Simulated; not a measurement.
## In2S3 (alpha (ferroelectric) quintuple layer): G0W0 under other settings

Aim: change settings of a G0W0 run on In2S3 (alpha (ferroelectric) quintuple layer) and see what moves.

Program: an electronic-structure code. Level of theory: G0W0 on PBE, plane waves, PAW. Results are calculated unless marked as measured.

In doubt: GW ran without a cut-off Coulomb interaction for the vacuum (step 4), so the values of those runs are not to be relied on.

### Step 1. The structure

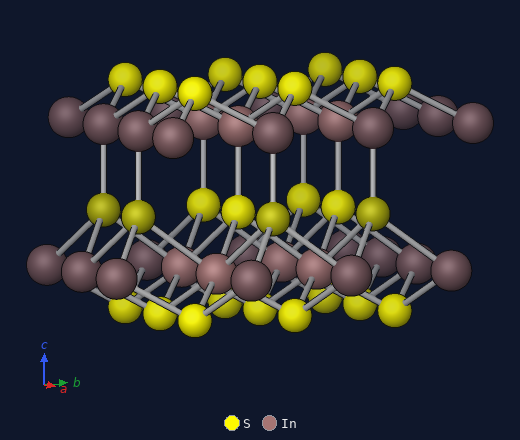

Start, viewed from the side, with the c axis up; sulfur yellow, indium brown. 2×2×1 cells are drawn. Some periodic images of atoms are drawn too.

The cell holds 5 atoms: 3 S and 2 In. Cell: a = 3.928 Å, b = 3.928 Å, c = 36.000 Å, α = 90.0°, β = 90.0°, γ = 120.0°. Vacuum lies along c.

The structure was relaxed with PBE. The runs that relaxed it are not among those shown. The default PAW set here is soft_2. Its files were made with PBE. The Coulomb interaction is cut off across the vacuum.

### Step 2. The base run: 3×3×1 mesh, 266 empty bands, screening to 39 eV

G0W0 replaces the xc potential by the self-energy, built once from these orbitals. Only a window of levels is corrected, while the sums run over the empty bands that the input names.

Contents of input.yaml:

```yaml
crystal:
  lattice:
    - [3.9280832381, 0.0, 0.0]
    - [-1.9640416191, 3.4018198724, 0.0]
    - [0.0, 0.0, 36.0]
  atoms:
    - { symbol: S, position: [0.0, 0.0, 0.5887208904] }
    - { symbol: In, position: [0.3333333333, 0.6666666667, 0.5569093653] }
    - { symbol: S, position: [0.3333333333, 0.6666666667, 0.489955579] }
    - { symbol: In, position: [0.6666666667, 0.3333333333, 0.4447571059] }
    - { symbol: S, position: [0.0, 0.0, 0.4112791096] }
  periodic: [true, true, false]
kpoints:
  mp_grid: { grid: [3, 3, 1] }
hamiltonian:
  xc: pbe
scf:
  occupations: { method: fixed }
gw:
  n_empty_bands: 266
  ecut_chi: 39.0
  qp_bands: [v2, c2]
  qp_kpoints: band_edges
  screening: { model: contour_deformation }
```

Started as:

```bash
$ dft run input.yaml --threads 8 --pin off --max-ram 17510MiB --backend cpu --events-out ev --progress --plain --runs-dir out
```

Numbers of over 12 decimals in the logs are rounded to 6 here.

The program printed:

```text
Engine: dft, x86_64-unknown-linux-gnu
Pseudopotentials: kind: paw
Pseudopotential: S, paw, valence charge 6, recommended cutoff 420 eV (normal), S.paw
Pseudopotential: In, paw, valence charge 13, recommended cutoff 420 eV (normal), In.paw
Functional definition: PBE
  parameter kappa = 0.804
  parameter beta = 0.066725
  exchange = pbe_x(kappa = kappa, mu = beta*pi^2/3)
  correlation = pbe_c(beta = beta)
Crystal: 5 atoms, lattice volume = 481.055 Å³
Basis set: ecut = 420 eV, 9529 PW (Γ)
Bands: 27, of which v1, the nominal top of the filled ones, is band 22 counted from 1 (21 counted from 0)
Symmetry: 6 space group operations
Space group: P3m1 (ITA 156), of the structure as read, at distance tolerance 7.8e-5 Å
k-points: 3 of 9 (time reversal used)
Non-local potential: S, projectors of the file, l = 0: 2, l = 1: 2, l = 2: 2
Non-local potential: In, projectors of the file, l = 0: 2, l = 1: 2, l = 2: 2, l = 3: 2
PAW form: soft (Blöchl's): semilocal exchange-correlation on the pseudo side does not see the compensation charge
PAW one-centre angular grid: S, 110 points (default); XC on 64 Gauss nodes
PAW one-centre angular grid: In, 590 points (default); XC on 64 Gauss nodes
Initial density: superposition of atomic densities (neutral atoms: chi_scale 0, normalization atom), corrected by the library's trained network
Initial wavefunctions: pseudopotential atomic-orbital guess
Functional: x = pbe(κ = 0.804, μ = 0.219515), c = pbe(β = 0.066725)
SCF iter   1: F=—  HF=-13904.296226 eV  |F-HF|=—  |Δ(HF+E_count)|=         —  Δρ=1.10e-3  dr2=1.11e-2  ethr=1.77e-3  ⟨swp⟩=7.0  Hψ=412  notcnv=0  defer=9
preconditioner: auto → Resta (q_TF=auto, 1.831 Å⁻¹)  ε∞=1.8  [insulator: Δε(μ)=1.261 eV  Ē_g=12.958 eV  n_scr=20 (ndim 8)  ℏωp=11.2 eV  f_vac=0.723  ε∞_Penn≈1.8  vacuum switching on, ρ_ref=1.2e-2 e/Å³]
SCF iter   2: F=—  HF=-13904.296362 eV  |F-HF|=—  |Δ(HF+E_count)|=   1.36e-4  Δρ=6.31e-4  dr2=1.07e-2  ethr=2.53e-5  ⟨swp⟩=4.3  Hψ=234  notcnv=0  defer=9
SCF iter   3: F=—  HF=-13904.295767 eV  |F-HF|=—  |Δ(HF+E_count)|=   5.95e-4  Δρ=3.89e-4  dr2=3.82e-3  ethr=2.44e-5  ⟨swp⟩=3.0  Hψ=100  notcnv=0  defer=9
SCF iter   4: F=—  HF=-13904.295753 eV  |F-HF|=—  |Δ(HF+E_count)|=   1.45e-5  Δρ=2.21e-4  dr2=3.81e-4  ethr=8.68e-6  ⟨swp⟩=2.3  Hψ=91  notcnv=0  defer=9
SCF iter   5: F=—  HF=-13904.296005 eV  |F-HF|=—  |Δ(HF+E_count)|=   2.52e-4  Δρ=9.28e-5  dr2=5.91e-5  ethr=8.65e-7  ⟨swp⟩=3.3  Hψ=151  notcnv=0  defer=9
SCF iter   6: F=—  HF=-13904.296079 eV  |F-HF|=—  |Δ(HF+E_count)|=   7.36e-5  Δρ=2.89e-5  dr2=4.88e-6  ethr=1.34e-7  ⟨swp⟩=3.0  Hψ=154  notcnv=0  defer=9
SCF iter   7: F=—  HF=-13904.296082 eV  |F-HF|=—  |Δ(HF+E_count)|=   3.53e-6  Δρ=9.36e-6  dr2=5.34e-7  ethr=1.11e-8  ⟨swp⟩=3.3  Hψ=195  notcnv=0  defer=9
SCF iter   8: F=-13904.296083 eV  HF=-13904.296083 eV  |F-HF|=7.10e-8  |Δ(HF+E_count)|=   5.87e-7  Δρ=2.80e-6  dr2=4.87e-8  ethr=2.27e-10  ⟨swp⟩=16.0  Hψ=515  notcnv=0
SCF 1 converged in 8 iterations: F = -13904.296083 eV  dr2 = 4.87e-8
[...]
NSCF: frozen V_eff on 3 k-points
G₀W₀ screening: q 1/3
[... further progress lines ...]
NSCF: frozen V_eff on 1 k-points
SCF converged after 8 iterations
Free energy (F): -13904.296083 eV
Harris-Foulkes:  -13904.296083 eV  (|F-HF|=7.10e-8)
Internal energy: -13904.296083 eV  (E = F + TS)
E sigma→0 (E₀):  -13904.296083 eV
Fermi energy:    -6.338763 eV
--- Per-component energies (eV) ---
  E_band       = -665.330241
  E_kinetic    = 805.322380
  E_local      = -85677.389958  (includes V_loc(G=0)·N_el)
  E_nonlocal   = 823.058283
  E_hartree    = 42235.106951
  E_xc         = -719.006441
  E_vxc        = -457.258279  (∫ρ·V_xc dr)
  E_paw        = -10115.861417  (= ΣΔE_a)
  E_vpaw       = -629.271681  (= ΣTr[D̂ρ^β])
  E_aug_tail   = 0.000057  (compensation charges beyond the density's cutoff)
  E_ewald      = 38744.474062
  E_smearing   = -0.000000  (= −TS)
  E_closure    = -0.000000  (closes the sum)
  Σ components = -13904.296083   (vs F -13904.296083, Δ=0.00e0)
--- Band table (eV) ---
  k-point 0: bands = [... 18 lower, -6.6463, -6.6463, -6.3504, -6.3504, -5.1114, -3.6672, -2.0460 (-2.0460°), -1.0807, ... 1 higher]
  k-point 1: bands = [... 18 lower, -7.8038, -7.6851, -6.7570, -6.3388, -3.9995, -3.4365, -2.6247, -0.8734, ... 1 higher]
  k-point 2: bands = [... 18 lower, -8.2988, -8.2262, -7.6108, -6.4317, -3.3562, -3.2045, -1.8085, -0.9012, ... 1 higher]
  ° read free of the cell's end (the report's vacuum.weakly_bound_levels)
--- G₀W₀: contour deformation, 6 samples at zero and on the imaginary axis and 1 off it, 9 q-points, 266 empty bands' worth ---
  eigenvalues of the whole cell's RPA ε∞ on this k-mesh (on a slab, of 1 + 4πα/V) = 1.2117, 3.3628, 3.3628; static W/v taken at q = 0 is 0.450675
  bands read: the sum over 288 bands ends inside a degenerate multiplet in 1 slot, whose members it reads at an even weight; the widest, k=0: bands 288 to 289 (counted from 1) at 1/2 each
  gw.qp_kpoints: band_edges: 3 of 3 stored k-points solved, in 1 pass; an edge of the gap read off the rows below is read off those points alone
    ik  band        ε_KS         Σx   Σc(E_QP)       V_xc       Z   E_QP_lin       E_QP  E_QP is
     0    21     -6.3504   -18.8780     2.7081   -15.9686  0.7116    -6.5532    -6.5516  root
     0    22     -6.3504   -18.8780     2.7081   -15.9686  0.7116    -6.5532    -6.5516  root
     0    23     -5.1114    -9.9749    -2.9655   -13.5395  0.7528    -4.4999    -4.5123  root
     0    24     -3.6672    -9.6978    -3.5121   -14.0030  0.7511    -2.8469    -2.8741  root
     1    21     -6.7570   -17.3457     2.6791   -14.4771  0.6932    -6.9484    -6.9465  root
     1    22     -6.3388   -18.5285     2.6676   -15.6623  0.7168    -6.5388    -6.5373  root
     1    23     -3.9995    -9.6333    -3.3564   -13.7865  0.7503    -3.1753    -3.2027  root
     1    24     -3.4365    -9.4996    -3.4247   -13.7127  0.7485    -2.6207    -2.6482  root
     2    21     -7.6108   -17.6017     2.5385   -14.8751  0.7352    -7.8032    -7.7989  root
     2    22     -6.4317   -17.6196     2.7110   -14.6942  0.7012    -6.6480    -6.6460  root
     2    23     -3.3562    -8.9053    -3.2874   -12.8715  0.7529    -2.6592    -2.6774  root
     2    24     -3.2045   -10.6505    -3.4997   -15.0974  0.7433    -2.2105    -2.2573  root
```

Wall time 15 s (8 threads of Intel Xeon 6975P-C (Granite Rapids), shared host); peak memory 2.9 GiB.

The column dr2 measures how far the density is from self-consistency, as an energy; F and HF (Harris–Foulkes) agree once it is small.

Numbers from this step:

```yaml
bands_summed: 288
plane_waves_in_the_screening_matrix: 217
q_points_in_the_mesh: 9
g0w0_gap_on_the_mesh: 2.025 eV
k_of_the_valence_top: 0, 0.3333, 0
k_of_the_conduction_bottom: 0, 0, 0
starting_gap_on_the_mesh: 1.227 eV
z_at_the_valence_top: 0.7168
z_at_the_conduction_bottom: 0.7528
least_direct_g0w0_gap_on_the_computed_points: 2.039 eV
```

The gap on the mesh goes from 1.23 eV to 2.03 eV, a correction of +0.80 eV. Between the two edge states, bare exchange in place of the xc potential would open the gap by 6.43 eV, and correlation takes back 5.63 eV.

### Step 3. Variant: taller cell

The cell differs from the one that the last finished run ended in (c 36.000 → 48.000 Å).

Contents of input.yaml:

```yaml
crystal:
  lattice:
    - [3.9280832381, 0.0, 0.0]
    - [-1.9640416191, 3.4018198724, 0.0]
    - [0.0, 0.0, 48.0]
  atoms:
    - { symbol: S, position: [0.0, 0.0, 0.5665406678] }
    - { symbol: In, position: [0.3333333333, 0.6666666667, 0.542682024] }
    - { symbol: S, position: [0.3333333333, 0.6666666667, 0.4924666842] }
    - { symbol: In, position: [0.6666666667, 0.3333333333, 0.4585678294] }
    - { symbol: S, position: [0.0, 0.0, 0.4334593322] }
  periodic: [true, true, false]
kpoints:
  mp_grid: { grid: [3, 3, 1] }
hamiltonian:
  xc: pbe
scf:
  occupations: { method: fixed }
gw:
  n_empty_bands: 354
  ecut_chi: 39.0
  qp_bands: [v2, c2]
  qp_kpoints: band_edges
  screening: { model: contour_deformation }
```

The program printed:

```text
[...]
Crystal: 5 atoms, lattice volume = 641.406 Å³
Basis set: ecut = 420 eV, 12713 PW (Γ)
Bands: 27, of which v1, the nominal top of the filled ones, is band 22 counted from 1 (21 counted from 0)
[... 1 set-up line as in the run before ...]
[...]
k-points: 3 of 9 (time reversal used)
[...]
SCF iter   1: F=—  HF=-13904.295113 eV  |F-HF|=—  |Δ(HF+E_count)|=         —  Δρ=9.55e-4  dr2=1.13e-2  ethr=1.77e-3  ⟨swp⟩=6.7  Hψ=402  notcnv=0  defer=9
[...]
SCF iter   9: F=-13904.296159 eV  HF=-13904.296159 eV  |F-HF|=1.28e-8  |Δ(HF+E_count)|=   6.76e-8  Δρ=9.42e-7  dr2=6.10e-9  ethr=2.27e-10  ⟨swp⟩=17.3  Hψ=447  notcnv=0
SCF 1 converged in 9 iterations: F = -13904.296159 eV  dr2 = 6.10e-9
[...]
NSCF: frozen V_eff on 3 k-points
G₀W₀ screening: q 1/3
[... further progress lines ...]
[...]
SCF converged after 9 iterations
Free energy (F): -13904.296159 eV
[...]
Internal energy: -13904.296159 eV  (E = F + TS)
E sigma→0 (E₀):  -13904.296159 eV
Fermi energy:    -6.338832 eV
[...]
--- Band table (eV) ---
  k-point 0: bands = [... 18 lower, -6.6464, -6.6464, -6.3505, -6.3505, -5.1115, -3.6673, -2.0461 (-2.0460°), -1.0886, ... 1 higher]
  k-point 1: bands = [... 18 lower, -7.8040, -7.6852, -6.7571, -6.3388, -3.9996, -3.4366, -2.6248, -0.8735, ... 1 higher]
  k-point 2: bands = [... 18 lower, -8.2989, -8.2263, -7.6109, -6.4318, -3.3563, -3.2046, -1.8085, -0.9013, ... 1 higher]
  ° read free of the cell's end (the report's vacuum.weakly_bound_levels)
[...]
0    21     -6.3505   -18.8780     2.7040   -15.9686  0.7114    -6.5574    -6.5557  root
     0    22     -6.3505   -18.8780     2.7040   -15.9686  0.7114    -6.5574    -6.5557  root
     0    23     -5.1115    -9.9749    -2.9690   -13.5395  0.7526    -4.5036    -4.5159  root
     0    24     -3.6673    -9.6978    -3.5154   -14.0030  0.7510    -2.8507    -2.8776  root
     1    21     -6.7571   -17.3458     2.6769   -14.4772  0.6930    -6.9507    -6.9488  root
     1    22     -6.3388   -18.5284     2.6633   -15.6623  0.7166    -6.5432    -6.5417  root
     1    23     -3.9996    -9.6333    -3.3616   -13.7866  0.7502    -3.1810    -3.2080  root
     1    24     -3.4366    -9.4996    -3.4293   -13.7127  0.7484    -2.6259    -2.6529  root
     2    21     -7.6109   -17.6017     2.5353   -14.8751  0.7348    -7.8066    -7.8022  root
     2    22     -6.4318   -17.6196     2.7083   -14.6943  0.7011    -6.6509    -6.6488  root
     2    23     -3.3563    -8.9053    -3.2919   -12.8715  0.7528    -2.6641    -2.6820  root
     2    24     -3.2046   -10.6505    -3.5049   -15.0974  0.7431    -2.2165    -2.2626  root
```

Run time: 36 s. Hardware: 8 threads; peak memory 4.1 GiB.

The G0W0 gap on the mesh is 2.026 eV.

Against the base:

```tsv
setting	base	variant
empty bands	266	354
cell height (Å)	36.0	48.0
```

```tsv
quantity	variant	base
starting gap on the mesh	1.227	1.227
G0W0 gap on the mesh	2.026	2.025
least direct G0W0 gap on the computed points	2.040	2.039
Z at the valence top	0.717	0.717
Z at the conduction bottom	0.753	0.753
```

### Step 4. Variant: repeated sheets, Coulomb interaction not cut

The cell differs from the one that the last finished run ended in (c 48.000 → 14.400 Å).

Contents of input.yaml:

```yaml
crystal:
  lattice:
    - [3.9280832381, 0.0, 0.0]
    - [-1.9640416191, 3.4018198724, 0.0]
    - [0.0, 0.0, 14.4]
  atoms:
    - { symbol: S, position: [0.0, 0.0, 0.721802226] }
    - { symbol: In, position: [0.3333333333, 0.6666666667, 0.6422734132] }
    - { symbol: S, position: [0.3333333333, 0.6666666667, 0.4748889474] }
    - { symbol: In, position: [0.6666666667, 0.3333333333, 0.3618927647] }
    - { symbol: S, position: [0.0, 0.0, 0.278197774] }
  periodic: [true, true, true]
kpoints:
  mp_grid: { grid: [3, 3, 1] }
hamiltonian:
  xc: pbe
scf:
  occupations: { method: fixed }
gw:
  n_empty_bands: 106
  ecut_chi: 39.0
  qp_bands: [v2, c2]
  qp_kpoints: band_edges
  screening: { model: contour_deformation }
```

The program printed:

```text
[...]
Crystal: 5 atoms, lattice volume = 192.422 Å³
Basis set: ecut = 420 eV, 3805 PW (Γ)
Bands: 27, of which v1, the nominal top of the filled ones, is band 22 counted from 1 (21 counted from 0)
[... 1 set-up line as in the run before ...]
[...]
k-points: 3 of 9 (time reversal used)
[...]
SCF iter   1: F=—  HF=-13904.324842 eV  |F-HF|=—  |Δ(HF+E_count)|=         —  Δρ=2.61e-3  dr2=9.73e-2  ethr=1.77e-3  ⟨swp⟩=5.0  Hψ=308  notcnv=0  defer=9
[...]
SCF iter   7: F=-13904.306171 eV  HF=-13904.306171 eV  |F-HF|=3.41e-8  |Δ(HF+E_count)|=   9.24e-7  Δρ=5.18e-6  dr2=6.61e-8  ethr=2.27e-10  ⟨swp⟩=11.0  Hψ=390  notcnv=0
SCF 1 converged in 7 iterations: F = -13904.306171 eV  dr2 = 6.61e-8
[...]
G₀W₀ screening: q 1/3
[... further progress lines ...]
[...]
SCF converged after 7 iterations
Free energy (F): -13904.306171 eV
[...]
Internal energy: -13904.306171 eV  (E = F + TS)
E sigma→0 (E₀):  -13904.306171 eV
Fermi energy:    1.362805 eV
[...]
--- Band table (eV) ---
  k-point 0: bands = [... 18 lower, 1.0658, 1.0658, 1.3371, 1.3371, 2.6536, 4.0322, 5.6571, 6.8716, ... 1 higher]
  k-point 1: bands = [... 18 lower, -0.0549, 0.0154, 0.9217, 1.3628, 3.7624, 4.2832, 5.1336, 6.8316, ... 1 higher]
  k-point 2: bands = [... 18 lower, -0.5930, -0.4621, 0.0902, 1.2526, 4.3700, 4.5579, 5.9374, 6.8554, ... 1 higher]
[...]
0    21      1.3371   -18.9267     2.8463   -15.9670  0.7176     1.2234     1.2238  root
     0    22      1.3371   -18.9267     2.8463   -15.9670  0.7176     1.2234     1.2238  root
     0    23      2.6536    -9.6853    -3.1172   -13.5431  0.7576     3.4115     3.3943  root
     0    24      4.0322    -9.6221    -3.5363   -13.9801  0.7650     4.8870     4.8538  root
     1    21      0.9217   -17.5421     2.8872   -14.4775  0.6994     0.7430     0.7444  root
     1    22      1.3628   -18.6110     2.8233   -15.6606  0.7218     1.2352     1.2357  root
     1    23      3.7624    -9.5245    -3.4137   -13.8193  0.7554     4.6732     4.6436  root
     1    24      4.2832    -9.4410    -3.4756   -13.7776  0.7532     5.1728     5.1442  root
     2    21      0.0902   -17.8138     2.7439   -14.8942  0.7171    -0.0818    -0.0855  root
     2    22      1.2526   -17.7621     2.8904   -14.6990  0.7071     1.0788     1.0799  root
     2    23      4.3700    -8.8783    -3.3434   -12.9904  0.7572     5.1593     5.1387  root
     2    24      4.5579   -10.4486    -3.5853   -15.0866  0.7478     5.6630     5.6105  root
```

Run time: 3.8 s. Hardware: 8 threads; peak memory 0.71 GiB; 15 s of CPU time.

Against the base:

```tsv
setting	base	variant
empty bands	266	106
cell height (Å)	36.0	14.4
Coulomb cut-off	across the vacuum	none
```

```tsv
quantity	variant	base
starting gap on the mesh	1.291	1.227
G0W0 gap on the mesh	2.159	2.025
least direct G0W0 gap on the computed points	2.171	2.039
Z at the valence top	0.722	0.717
Z at the conduction bottom	0.758	0.753
```

### Step 5. Results

```
base                                         : 2.03 eV, 15 s
taller cell                                  : 2.03 eV, 36 s
repeated sheets, Coulomb interaction not cut : 2.16 eV, 3.8 s
```

Taller cell: the gap moves by +0.001 eV and the time by a factor of 2.5. The variant differs from the base in empty bands and cell height together, so the change can't be laid to one of them. Repeated sheets, Coulomb interaction not cut: the gap moves by +0.13 eV and the time by a factor of 0.26; such settings are too crude to quote. The variant differs from the base in empty bands, cell height and Coulomb cut-off together, so the change can't be laid to one of them. All runs here use a coarse mesh and modest cutoffs; they test settings and are not final values. Mesh or cutoff lie under what a gap needs, so these runs test behaviour and cost; their gaps are not to be quoted. The mesh in the plane is coarse for a sheet; gap and any exciton binding can still move on denser ones. The many-body steps are scalar-relativistic: spin-orbit coupling is not in them.

[Paths, hosts, dates, memory and timing lines, banners, echoed tables and standing remarks are left out of the program output.]

[Logs are printed without paths, hosts, clocks, repeated set-up lines and the standing remarks that a program may print on its own settings, such as how far it seeks lower states.]

[Runs of the session that timed out or met a known fault of the program may be left out.]

[Cells called generated may have been cut or substituted from an entry of the Crystallography Open Database or the Materials Project.]

[Hosts, paths, dates, database ids (printed as entryN), source tags and the programs' standing remarks are cut or masked in the printed files.]
